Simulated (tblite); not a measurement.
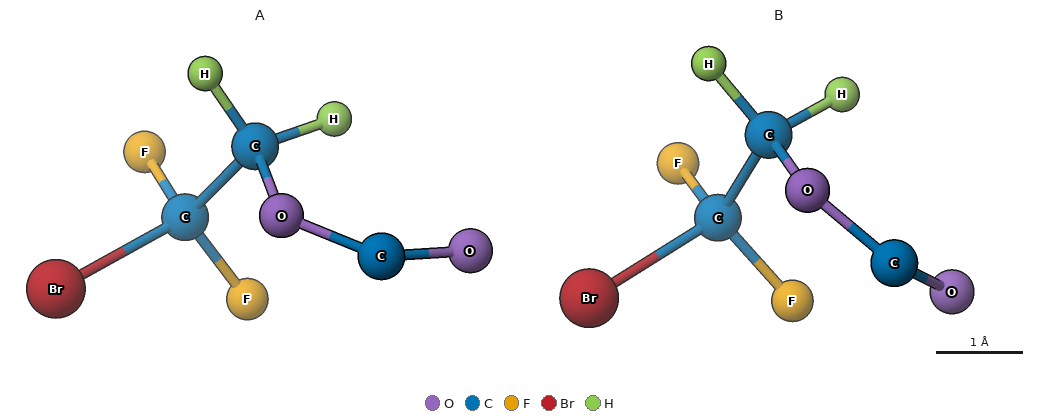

Two geometries of C₃H₂BrF₂O₂ (multiplicity 2), drawn at one scale. One is the start of a relaxation, the other its converged end. Style: ball-and-stick. Shown from a free direction.

Computed with GFN2-xTB geometry optimisation, gas phase (tblite). 

> Which of the two is the end point?

Structure A is the relaxed one. The energy falls by 0.469 eV in 67 geometry steps. The atom that moves furthest after the best rigid fit is an O atom (0.81 Å). By element the largest moves are O 0.81 Å, F 0.42 Å, H 0.32 Å, Br 0.20 Å, C 0.20 Å. Some distances before and after: C–F 1.409 → 1.342 Å, C–O 1.402 → 1.464 Å, C–O 1.330 → 1.279 Å, C–O 1.231 → 1.190 Å. Among the angles between lasting bonds that change: O–C–O 126.0° → 135.9°, H–C–H 105.8° → 111.4°, O–C–H 111.6° → 107.2°. Among other motions, groups turn about C–O by about 35°.

Cost: the GFN2-xTB geometry optimisation behind this (10 atoms in its input) needed 0.39 s (wall time) on one thread of Arm Neoverse V1, with a peak memory of 0.18 GiB. The host was shared, so the time is rough.
